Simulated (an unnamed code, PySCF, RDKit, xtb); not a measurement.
# CH4FNO: a search for the lowest isomer, part 2 of 2

Only the formula CH4FNO is given. Aim: find the structure of lowest free energy at 298.15 K, then its properties.

xtb, the unnamed code and PySCF; isolated molecules. The steps go on from the part before.

## Step 11: The ranking

Energies in kcal/mol from c895a; G adds the thermal terms to the CCSD(T)/def2-TZVP energy. The columns left of the relaxed level are at the tight-binding geometries.

| label | SMILES | spin | GFN2-xTB | HF/STO-3G | r2SCAN-D4/def2-SVP | B3LYP/6-31G* | HF/def2-TZVP | MP2/def2-TZVP | CCSD(T)/def2-TZVP | G | share at equilibrium | T1 |
| --- | --- | --- | --- | --- | --- | --- | --- | --- | --- | --- | --- | --- |
| c895a | N[C@H](O)F | singlet | 0.0 | 0.0 | 0.0 | 0.0 | 0.0 | 0.0 | 0.0 | 0.0 | 100.0 % | 0.011 |
| c079a | ONCF | singlet | 33.5 | 22.2 | 45.4 | 39.8 | 46.4 | 45.4 | 43.3 | 43.2 | < 0.1 % | 0.011 |
| c899b | NOCF | singlet | 36.3 | 18.1 | 46.0 | 38.5 | 47.0 | 46.8 | 44.1 | 44.0 | < 0.1 % | 0.012 |

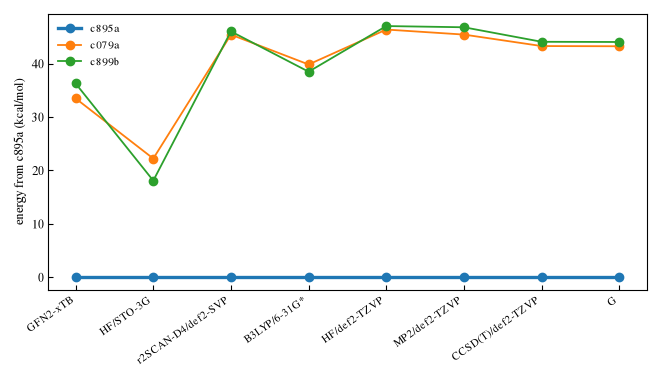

The finalists at each level, measured from c895a.

Lowest found: c895a, `N[C@H](O)F`, a singlet of point group C1. Bond lengths: C1–F2 1.386 Å, C1–N3 1.420 Å, C1–O4 1.399 Å, N3–H5 1.020 Å, N3–H6 1.017 Å, C1–H7 1.098 Å, O4–H8 0.972 Å. Angles: F2–C1–N3 108.9°, F2–C1–O4 108.1°, N3–C1–O4 111.2°, F2–C1–H7 107.0°, N3–C1–H7 109.8°, O4–C1–H7 111.8°, C1–N3–H5 109.0°, C1–N3–H6 110.0°, C1–O4–H8 108.2°, H5–N3–H6 107.8°.

```xyz
8

C    -0.6981   -0.5167   -2.3995
F    -1.4397   -1.2856   -3.2832
N     0.6151   -1.0497   -2.3151
O    -1.3372   -0.5480   -1.1559
H     0.5831   -1.9316   -1.8043
H     1.2171   -0.4129   -1.7989
H    -0.6612    0.5003   -2.8129
H    -2.2623   -0.2773   -1.2831
```

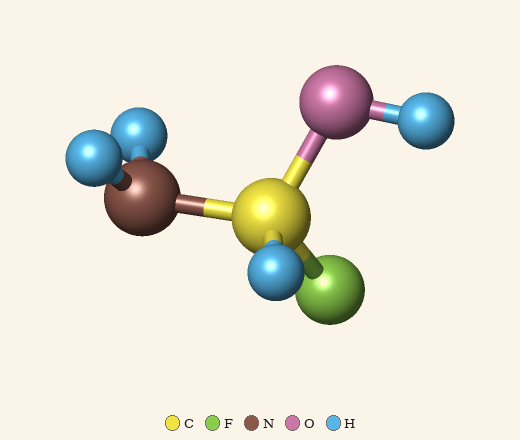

The lowest structure found, seen from a chosen angle (carbon yellow, fluorine green, nitrogen brown, oxygen pink, hydrogen blue).

## Step 12: Density, orbitals and dipole (PBE0/def2-TZVPD)

Input file input.yaml:

```yaml
basis:
  gaussian:
    orbitals: def2-TZVPD
crystal:
  periodic: [false, false, false]
  atoms:
    - {symbol: C, position_ang: [-0.698123, -0.516689, -2.399539]}
    - {symbol: F, position_ang: [-1.439714, -1.285598, -3.283189]}
    - {symbol: N, position_ang: [0.615108, -1.049743, -2.315073]}
    - {symbol: O, position_ang: [-1.337175, -0.548047, -1.155931]}
    - {symbol: H, position_ang: [0.583074, -1.931557, -1.804294]}
    - {symbol: H, position_ang: [1.217121, -0.412857, -1.798903]}
    - {symbol: H, position_ang: [-0.661173, 0.500282, -2.812945]}
    - {symbol: H, position_ang: [-2.262289, -0.277314, -1.283079]}
hamiltonian:
  xc: {name: PBE0}
output:
  forces: true
  orbitals: {seedname: orbitals}
```

On the command line:

```sh
dft run input.yaml --threads 1 --pin off --max-ram 2610MiB --events-out events.jsonl --progress --plain --runs-dir runs
```

Standard output, shortened:

```text
Warning: RAYON_NUM_THREADS=1 ignored (pool sized by the plan → 1); use --threads N
Functional definition: PBE0
  name "PBE0"
[...]
938 factors; their error is unknown
[...]
mean field -7351.74621524 eV, -270.1716902176 hartree, gradient 1.6e-5 eV, S^2 0.000000; 0 other end points of the search recorded, 0 dependent functions left out
[...]
reference -7351.74625251 eV, -270.1716915870 hartree; 17, 17 occupied and 173, 173 virtual orbitals, 938 factors
Total energy: -7351.74625251 eV, -270.1716915870 hartree
Atom 0 at    -0.698123    -0.516689    -2.399539 Å, force     0.213666    -0.176595     0.215494 eV/Å
Atom 1 at    -1.439714    -1.285598    -3.283189 Å, force     0.178361     0.187172     0.230432 eV/Å
Atom 2 at     0.615108    -1.049743    -2.315073 Å, force    -0.287791     0.034140     0.205944 eV/Å
Atom 3 at    -1.337175    -0.548047    -1.155931 Å, force    -0.328397     0.096332    -0.491020 eV/Å
Atom 4 at     0.583074    -1.931557    -1.804294 Å, force     0.029676     0.153260    -0.117364 eV/Å
Atom 5 at     1.217121    -0.412857    -1.798903 Å, force    -0.126919    -0.102202    -0.155091 eV/Å
Atom 6 at    -0.661173     0.500282    -2.812945 Å, force    -0.071449    -0.095432     0.017415 eV/Å
Atom 7 at    -2.262289    -0.277314    -1.283079 Å, force     0.392852    -0.096677     0.094191 eV/Å
Dipole moment:     0.010065     0.301771     0.255639 e Å
```

Run time: 12 s. Hardware: 1 thread of Intel Xeon at 2.50GHz (Skylake/Cascade Lake), shared host.

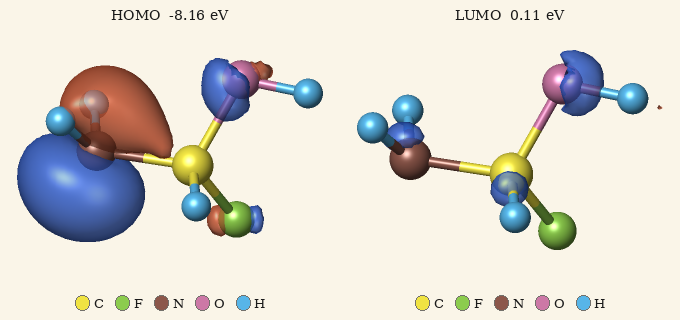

Frontier orbitals of this run, surfaces at ±0.2 Å^-3/2.

## Step 13: Frequencies after a tight-binding relaxation (GFN2-xTB)

Input file start.xyz:

```xyz
8
c895a
C     -0.698123    -0.516689    -2.399539
F     -1.439714    -1.285598    -3.283189
N      0.615108    -1.049743    -2.315073
O     -1.337175    -0.548047    -1.155931
H      0.583074    -1.931557    -1.804294
H      1.217121    -0.412857    -1.798903
H     -0.661173     0.500282    -2.812945
H     -2.262289    -0.277314    -1.283079
```

On the command line:

```sh
xtb start.xyz --gfn 2 --ohess tight
```

Standard output, shortened:

```text
* xtb version 6.7.1
[...]
          :  # basis functions                  20          :
[...]
          :  # electrons                        26          :
[...]
          :  Hamiltonian                  GFN2-xTB          :
[...]
          :  net charge                          0          :
          :  unpaired electrons                  0          :
[...]
   *** convergence criteria satisfied after 10 iterations ***
[...]
   *** GEOMETRY OPTIMIZATION CONVERGED AFTER 8 ITERATIONS ***
[...]
   *** convergence criteria satisfied after 3 iterations ***
[...]
         ::                     SUMMARY                     ::
         :::::::::::::::::::::::::::::::::::::::::::::::::::::
         :: total energy             -15.893211207221 Eh    ::
         :: gradient norm              0.000362451028 Eh/a0 ::
         :: HOMO-LUMO gap             11.942984344002 eV    ::
         ::.................................................::
         :: SCC energy               -15.992560490751 Eh    ::
         :: -> isotropic ES            0.051055662412 Eh    ::
         :: -> anisotropic ES         -0.000360597272 Eh    ::
         :: -> anisotropic XC         -0.001931004743 Eh    ::
         :: -> dispersion             -0.002626083742 Eh    ::
         :: repulsion energy           0.099349283531 Eh    ::
         :: add. restraining           0.000000000000 Eh    ::
         :: total charge              -0.000000000000 e     ::
         :::::::::::::::::::::::::::::::::::::::::::::::::::::
[...]
        13        2.0000           -0.4131007             -11.2410 (HOMO)
        14                          0.0257958               0.7019 (LUMO)
[...]
     #   Z          covCN         q      C6AA      α(0)
     1   6 C        3.466     0.351    17.115     6.217
     2   9 F        0.785    -0.264    11.920     4.078
     3   7 N        2.632    -0.341    28.789     7.969
     4   8 O        1.658    -0.447    21.775     6.299
     5   1 H        0.860     0.183     1.195     1.712
     6   1 H        0.860     0.173     1.257     1.756
     7   1 H        0.922     0.029     2.599     2.521
     8   1 H        0.805     0.316     0.674     1.289
[...]
          | TOTAL ENERGY              -15.893211207221 Eh   |
          | TOTAL ENTHALPY            -15.829099225591 Eh   |
          | TOTAL FREE ENERGY         -15.861662409367 Eh   |
          | GRADIENT NORM               0.000362467820 Eh/α |
[...]
```

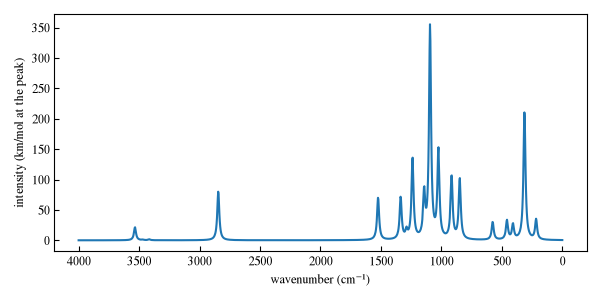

Harmonic infrared spectrum, unscaled, lines broadened by 10 cm⁻¹.

## Step 14: Electronic excitations (TD-CAM-B3LYP/def2-SVPD)

An in-house driver calls PySCF's response routines at TD-CAM-B3LYP/def2-SVPD; it has no typed input.

Standard output:

```text
coarse grid: 6800 points
cycle   1  E = -269.9049536886  dE =  4.754e-01  |g| = 7.954e-01  |ddm| = 3.274e+00
cycle   2  E = -269.8681222228  dE =  3.683e-02  |g| = 9.628e-01  |ddm| = 1.817e+00
cycle   3  E = -270.0245105683  dE = -1.564e-01  |g| = 5.319e-02  |ddm| = 8.143e-01
cycle   4  E = -270.0249179595  dE = -4.074e-04  |g| = 2.766e-02  |ddm| = 9.697e-02
cycle   5  E = -270.0250673252  dE = -1.494e-04  |g| = 6.364e-03  |ddm| = 7.372e-02
cycle   6  E = -270.0250761786  dE = -8.853e-06  |g| = 1.223e-03  |ddm| = 8.391e-03
final grid: 66504 points
cycle   7  E = -270.0662555262  dE = -1.982e-05  |g| = 3.709e-03  |ddm| = 2.720e-02
cycle   8  E = -270.0662550595  dE =  4.667e-07  |g| = 4.227e-03  |ddm| = 1.305e-02
cycle   9  E = -270.0662584320  dE = -3.373e-06  |g| = 3.442e-04  |ddm| = 6.178e-03
cycle  10  E = -270.0662584514  dE = -1.935e-08  |g| = 1.514e-04  |ddm| = 4.126e-04
cycle  11  E = -270.0662584559  dE = -4.513e-09  |g| = 2.600e-05  |ddm| = 2.901e-04
cycle  12  E = -270.0662584560  dE = -1.326e-10  |g| = 1.203e-05  |ddm| = 3.704e-05
converged SCF energy = -270.0662584560

Static polarisability (au): isotropic 30.086, principal 27.880 29.334 33.045

Singlet excitations
state   eV       nm        f      main configurations
  1   7.4483    166.5   0.03515   H->L 0.60, H->L+1 0.37
  2   8.0325    154.4   0.01491   H-1->L 0.77, H->L+1 0.09
  3   8.3514    148.5   0.01627   H->L+2 0.35, H->L+1 0.27, H->L 0.22
  4   8.8057    140.8   0.03340   H->L+2 0.47, H->L+1 0.22, H->L 0.13
  5   9.3310    132.9   0.01482   H-1->L+1 0.54, H-2->L 0.20, H-1->L+2 0.08
  6   9.4670    131.0   0.02323   H-2->L 0.64, H-1->L+1 0.25
  7   9.5399    130.0   0.01441   H->L+3 0.42, H->L+4 0.14, H->L+5 0.14
  8   9.7536    127.1   0.04172   H->L+5 0.36, H-1->L+2 0.27, H->L+3 0.12

Triplet excitations (Tamm-Dancoff, eV): 7.1287 7.6852 8.1478
```

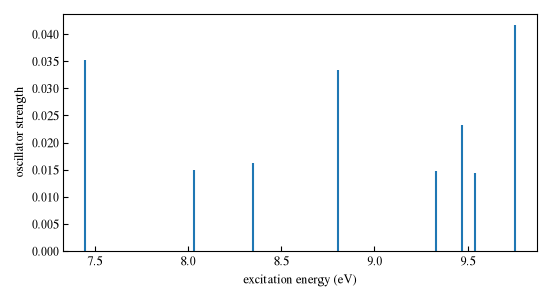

Vertical excitations as sticks.

The roots found:

| excited state | energy (eV) | strength |
| --- | --- | --- |
| 1 | 7.448 | 0.0352 |
| 2 | 8.033 | 0.0149 |
| 3 | 8.351 | 0.0163 |
| 4 | 8.806 | 0.0334 |
| 5 | 9.331 | 0.0148 |
| 6 | 9.467 | 0.0232 |
| 7 | 9.540 | 0.0144 |
| 8 | 9.754 | 0.0417 |

## Step 15: NMR shieldings (GIAO PBE0/pcSseg-1)

An in-house driver calls PySCF's response routines at GIAO PBE0/pcSseg-1; it has no typed input.

Standard output:

```text
coarse grid: 6800 points
cycle   1  E = -269.8809800783  dE =  4.781e-01  |g| = 7.972e-01  |ddm| = 2.267e+00
cycle   2  E = -269.7949242319  dE =  8.606e-02  |g| = 1.093e+00  |ddm| = 1.027e+00
cycle   3  E = -269.9903883033  dE = -1.955e-01  |g| = 5.497e-02  |ddm| = 6.067e-01
cycle   4  E = -269.9907976616  dE = -4.094e-04  |g| = 3.208e-02  |ddm| = 5.396e-02
cycle   5  E = -269.9909940156  dE = -1.964e-04  |g| = 5.689e-03  |ddm| = 2.193e-02
cycle   6  E = -269.9909996303  dE = -5.615e-06  |g| = 1.694e-03  |ddm| = 4.146e-03
final grid: 66504 points
cycle   7  E = -270.0276971769  dE = -2.053e-05  |g| = 9.181e-03  |ddm| = 1.516e-02
cycle   8  E = -270.0276816516  dE =  1.553e-05  |g| = 1.315e-02  |ddm| = 1.237e-02
cycle   9  E = -270.0277122389  dE = -3.059e-05  |g| = 4.503e-04  |ddm| = 7.374e-03
cycle  10  E = -270.0277122685  dE = -2.955e-08  |g| = 2.423e-04  |ddm| = 4.298e-04
cycle  11  E = -270.0277122788  dE = -1.028e-08  |g| = 5.916e-05  |ddm| = 1.730e-04
cycle  12  E = -270.0277122792  dE = -4.694e-10  |g| = 1.806e-05  |ddm| = 3.740e-05
converged SCF energy = -270.0277122792

GIAO shielding tensors (ppm)
atom      isotropic    diamagn.    paramagn.     s11        s22        s33       span
  0 C       72.114     237.825    -165.710     46.028     72.880     97.435     51.406
  1 F      283.989     466.670    -182.681    184.833    303.733    363.402    178.569
  2 N      199.642     320.042    -120.400    171.241    182.133    245.552     74.312
  3 O      211.456     394.087    -182.631    147.111    218.559    268.696    121.585
  4 H       29.771      31.979      -2.207     25.042     27.022     37.250     12.208
  5 H       29.800      33.800      -4.000     24.442     26.206     38.752     14.310
  6 H       25.559      27.445      -1.886     23.001     23.853     29.824      6.823
  7 H       28.914      30.896      -1.982     21.692     25.312     39.736     18.044
```

Isotropic shieldings, averaged over atoms that the bond graph makes equivalent (absolute, not shifts):

| atoms | shielding (ppm) |
| --- | --- |
| C1 | 72.1 |
| F2 | 284.0 |
| N3 | 199.6 |
| O4 | 211.5 |
| H5, H6 | 29.79 |
| H7 | 25.56 |
| H8 | 28.91 |

## Step 16: The cation at the same geometry (PBE0/def2-TZVPD)

Changes to input.yaml since step 12:

```diff
@@ -1,4 +1 @@
-basis:
-  gaussian:
-    orbitals: def2-TZVPD
 crystal:
@@ -14,6 +11,10 @@
     - {symbol: H, position_ang: [-2.262289, -0.277314, -1.283079]}
+basis:
+  gaussian:
+    orbitals: def2-TZVPD
+total_charge: 1
+magnetization:
+  spin_polarized: true
+  initial_magnetization: 1
 hamiltonian:
-  xc: {name: PBE0}
-output:
-  forces: true
-  orbitals: {seedname: orbitals}
+  xc: pbe0
```

On the command line:

```sh
dft run input.yaml --threads 1 --pin off --max-ram 2610MiB --events-out events.jsonl --progress --plain --runs-dir runs
```

Standard output:

```text
Warning: RAYON_NUM_THREADS=1 ignored (pool sized by the plan → 1); use --threads N
[... 2 set-up lines as earlier in the session ...]
  parameter a = 0.25
  parameter kappa = 0.804
  parameter beta = 0.06672455060314922
  exchange = (1 - a)*pbe_x(kappa = kappa, mu = beta*pi^2/3) + a*exact_x
  correlation = pbe_c(beta = beta)
938 factors; their error is unknown
mean field evaluation 1: about -7331.5492 eV, gradient 5.5e1 eV
mean field evaluation 2: about -7315.3068 eV, gradient 8.4e1 eV
mean field evaluation 4: about -7340.8216 eV, gradient 5.7e0 eV
mean field evaluation 8: about -7340.9522 eV, gradient 2.5e-1 eV
mean field evaluation 16: about -7340.9538 eV, gradient 2.2e-3 eV
mean field evaluation 32: about -7340.9172 eV, gradient 6.4e-1 eV
mean field -7340.95379178 eV, -269.7750759708 hartree, gradient 2.4e-5 eV, S^2 0.755405; 2 other end points of the search recorded, 0 dependent functions left out
reference -7340.95382520 eV, -269.7750771988 hartree; 17, 16 occupied and 173, 174 virtual orbitals, 938 factors
Total energy: -7340.95382520 eV, -269.7750771988 hartree
```

It took 22 s on 1 thread of Intel Xeon at 2.50GHz (Skylake/Cascade Lake), shared host.

Difference from the parent: 10.79 eV.

## Step 17: The anion at the same geometry (PBE0/def2-TZVPD)

Changes to input.yaml since step 16:

```diff
@@ -12,9 +12,6 @@
 basis:
-  gaussian:
-    orbitals: def2-TZVPD
-total_charge: 1
-magnetization:
-  spin_polarized: true
-  initial_magnetization: 1
-hamiltonian:
-  xc: pbe0
+  gaussian: {orbitals: def2-TZVPD}
+total_charge: -1
+magnetization: {spin_polarized: true, initial_magnetization: 1}
+hamiltonian: {xc: pbe0}
+scf: {lower_state_search: off}
```

On the command line:

```sh
dft run input.yaml --threads 1 --pin off --max-ram 2610MiB --events-out events.jsonl --progress --plain --runs-dir runs
```

Standard output, shortened:

```text
Warning: RAYON_NUM_THREADS=1 ignored (pool sized by the plan → 1); use --threads N
[... 2 set-up lines as earlier in the session ...]
[...]
938 factors; their error is unknown
[...]
a density is far from that of the atoms, so the factors are made again for it
1333 factors; integrals over basis functions are off by at most 1.1e-3 eV
mean field -7350.65763698 eV, -270.1316857042 hartree, gradient 2.1e-6 eV, S^2 0.750227; 0 other end points of the search recorded, 0 dependent functions left out
reference -7350.65766482 eV, -270.1316867274 hartree; 18, 17 occupied and 172, 173 virtual orbitals, 1333 factors
Total energy: -7350.65766482 eV, -270.1316867274 hartree
Checks for a lower state left out: stability, starts, cluster_reference, orbital_swaps, neighbouring_geometries, increment
```

It took 27 s on 1 thread of Intel Xeon at 2.50GHz (Skylake/Cascade Lake), shared host.

Parent less the species with the added electron: -1.09 eV. The extra electron isn't bound at this geometry, so the number measures the basis, not the molecule.

## Step 18: The triplet at the same geometry (PBE0/def2-TZVPD)

Input file input.yaml:

```yaml
crystal:
  periodic: [false, false, false]
  atoms:
    - symbol: C
      position_ang: [-0.698123, -0.516689, -2.399539]
    - symbol: F
      position_ang: [-1.439714, -1.285598, -3.283189]
    - symbol: "N"
      position_ang: [0.615108, -1.049743, -2.315073]
    - symbol: O
      position_ang: [-1.337175, -0.548047, -1.155931]
    - symbol: H
      position_ang: [0.583074, -1.931557, -1.804294]
    - symbol: H
      position_ang: [1.217121, -0.412857, -1.798903]
    - symbol: H
      position_ang: [-0.661173, 0.500282, -2.812945]
    - symbol: H
      position_ang: [-2.262289, -0.277314, -1.283079]
basis:
  gaussian:
    orbitals: def2-TZVPD
magnetization:
  spin_polarized: true
  initial_magnetization: 2
hamiltonian:
  xc: pbe0
```

On the command line:

```sh
dft run input.yaml --threads 1 --pin off --max-ram 2610MiB --events-out events.jsonl --progress --plain --runs-dir runs
```

Standard output, shortened:

```text
Warning: RAYON_NUM_THREADS=1 ignored (pool sized by the plan → 1); use --threads N
[... 7 set-up lines as earlier in the session ...]
938 factors; their error is unknown
mean field evaluation 1: about -7338.7081 eV, gradient 3.7e1 eV
mean field evaluation 2: about -7328.9245 eV, gradient 5.8e1 eV
mean field evaluation 4: about -7343.2139 eV, gradient 1.8e1 eV
mean field evaluation 8: about -7344.5894 eV, gradient 3.4e0 eV
mean field evaluation 16: about -7344.8443 eV, gradient 3.6e-3 eV
mean field evaluation 32: about -7344.4948 eV, gradient 1.6e0 eV
mean field -7344.84424869 eV, -269.9180476251 hartree, gradient 2.0e-5 eV, S^2 2.003338; 5 other end points of the search recorded, 0 dependent functions left out
reference -7344.84428622 eV, -269.9180490044 hartree; 18, 16 occupied and 172, 174 virtual orbitals, 938 factors
Total energy: -7344.84428622 eV, -269.9180490044 hartree
```

Wall time 30 s (1 thread of Intel Xeon at 2.50GHz (Skylake/Cascade Lake), shared host).

It lies 6.90 eV above the singlet.

## Step 19: Stability of the closed-shell solution (PBE0/def2-SVP)

Input file calc.py:

```python
from pyscf import gto, dft

molecule = gto.Mole()
molecule.atom = [
    ('C', (-0.698123, -0.516689, -2.399539)),
    ('F', (-1.439714, -1.285598, -3.283189)),
    ('N', (0.615108, -1.049743, -2.315073)),
    ('O', (-1.337175, -0.548047, -1.155931)),
    ('H', (0.583074, -1.931557, -1.804294)),
    ('H', (1.217121, -0.412857, -1.798903)),
    ('H', (-0.661173, 0.500282, -2.812945)),
    ('H', (-2.262289, -0.277314, -1.283079)),
]
molecule.verbose = 3
molecule.basis = 'def2-svp'
molecule.spin = 0
molecule.max_memory = 1860
molecule.build()

calc0 = dft.RKS(molecule, xc='pbe0')
calc0 = calc0.density_fit(auxbasis='def2-universal-jkfit')
calc0.max_cycle = 100
calc0.grids.level = 3
calc0.kernel()
if not calc0.converged:
    calc0 = calc0.newton().run(calc0.mo_coeff, calc0.mo_occ)

etot = calc0.e_tot
print('Final energy', etot)
mo_i, mo_e, stable_i, stable_e = calc0.stability(internal=True, external=True, return_status=True)
print('stable: internal', stable_i, 'external', stable_e)
```

On the command line:

```sh
OMP_NUM_THREADS=1 python calc.py
```

Standard output:

```text
converged SCF energy = -269.845857755537
Final energy -269.8458577555374
<class 'pyscf.df.df_jk.DFRKS'> wavefunction is stable in the internal stability analysis
<class 'pyscf.df.df_jk.DFRKS'> wavefunction is stable in the real -> complex stability analysis
<class 'pyscf.df.df_jk.DFRKS'> wavefunction is stable in the RHF/RKS -> UHF/UKS stability analysis
stable: internal True external True
```

## Step 20: What came out

What follows sums up all 2 parts.

```
                                               quantity                                                                   value
                                 lowest structure found                                                 N[C@H](O)F, singlet, C1
                                          next finalist                                ONCF, singlet, 43.2 kcal/mol higher in G
              share at equilibrium, among the finalists                                                                 100.0 %
                                                 funnel  11 starts, 9 minima at GFN2-xTB, 8 screening runs, 3 relaxed, 3 ranked
harmonic wavenumbers, lowest and highest (B3LYP/6-31G*)                                                       192 and 3714 cm⁻¹
                    rotational constants, same geometry                                              0.329, 0.3076, 0.1779 cm⁻¹
                        dipole moment (PBE0/def2-TZVPD)                                                                  1.90 D
                          HOMO energy (PBE0/def2-TZVPD)                                                                -8.16 eV
                          LUMO energy (PBE0/def2-TZVPD)                                                                 0.11 eV
                        HOMO–LUMO gap (PBE0/def2-TZVPD)                                                                 8.28 eV
             lowest excitation (TD-CAM-B3LYP/def2-SVPD)                                                     7.45 eV (f = 0.035)
           strongest of the states computed, same level                                                     9.75 eV (f = 0.042)
    lowest triplet excitation, same level, Tamm-Dancoff                                                                 7.13 eV
                             vertical ionisation energy                                                                10.79 eV
                             vertical electron affinity                      -1.09 eV (unbound: the value depends on the basis)
                          vertical triplet less singlet                                                                +6.90 eV
```

**Reading.** `N[C@H](O)F` comes out lowest. The margin of 43.2 kcal/mol over the next finalist is beyond the usual error of the last level; it says nothing of structures that weren't ranked. GFN2-xTB, HF/STO-3G, r2SCAN-D4/def2-SVP, B3LYP/6-31G*, HF/def2-TZVP and MP2/def2-TZVP already put its bonding pattern lowest among the structures in one piece. The search is not exhaustive (a finite list of starts, one conformer a finalist), so a lower isomer can't be ruled out. Patterns outside the rules of the enumeration were met only by chance.
